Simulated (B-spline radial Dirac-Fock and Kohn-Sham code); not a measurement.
Cm⁴⁺ in the configuration [Rn] 5f6. Computed with a B-spline radial atomic code: independent-particle rates on relativistic LDA orbitals of the hole state (multipoles to L = 3), energies from Dirac–Fock ΔSCF.

Predict the main features of the following plot. X-ray emission lines that fill an N7 (4f7/2) hole, broadened by a Lorentzian of 0.79 eV full width, on a logarithmic intensity axis. Multiplet splitting by the open shell is left out.

The strongest line is N7-O5 at 357.4 eV with 100 % of the photons, then N7-O7 at 476.6 eV (0.023 %). The hole has a width of 0.527 eV and a fluorescence yield of 3.14 × 10⁻⁴.

The computed plot:

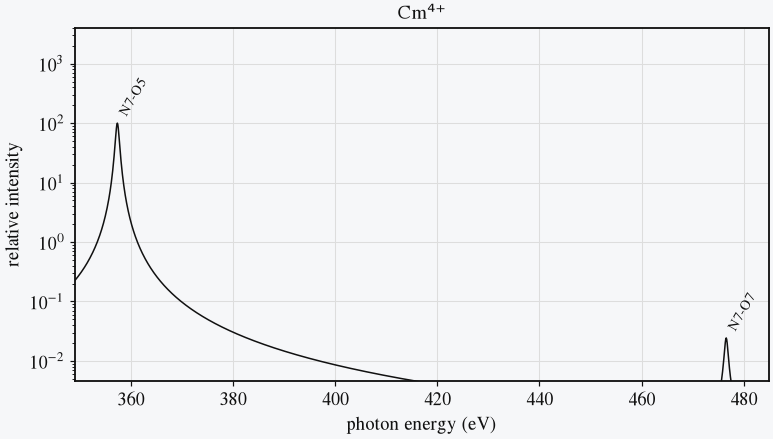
